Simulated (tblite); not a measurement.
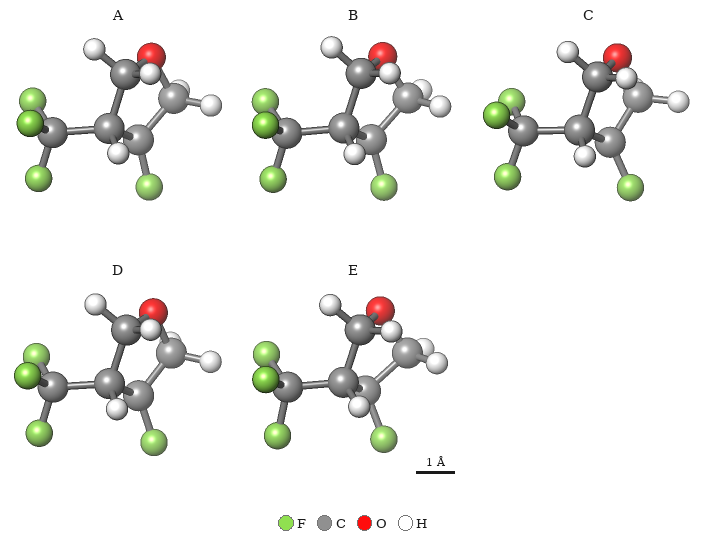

5 geometries from one relaxation of C$_{5}$H$_{5}$F$_{4}$O (multiplicity 2), in shuffled order. The picture is a ball-and-stick view, seen at a tilt.

These are results of GFN2-xTB geometry optimisation, gas phase in tblite 0.8.0, not measurements. 

### Order the frames from highest to lowest energy.

E, B, A, D, C. They are steps 0, 8, 20, 39, 63, at +20.3 kcal/mol, +3.68 kcal/mol, +1.26 kcal/mol, +0.47 kcal/mol relative to the last. Over 63 geometry steps the energy falls by 20.3 kcal/mol. The largest move after the best rigid fit is that of an H atom, 0.70 Å. By element the largest moves are H 0.70 Å, C 0.45 Å, F 0.40 Å, O 0.20 Å. Among the contacts that change: C–F 1.387 → 1.338 Å, C–C 1.504 → 1.543 Å, C–C 1.520 → 1.488 Å, C–H 1.110 → 1.091 Å. Among the angles between lasting bonds that change: F–C–C 106.8° → 120.0°, F–C–C 111.3° → 120.4°, C–O–C 100.0° → 108.9°. Groups turn about C–O by about 30°. Cost: 0.41 s on 1 thread of Arm Neoverse V1 (shared host).
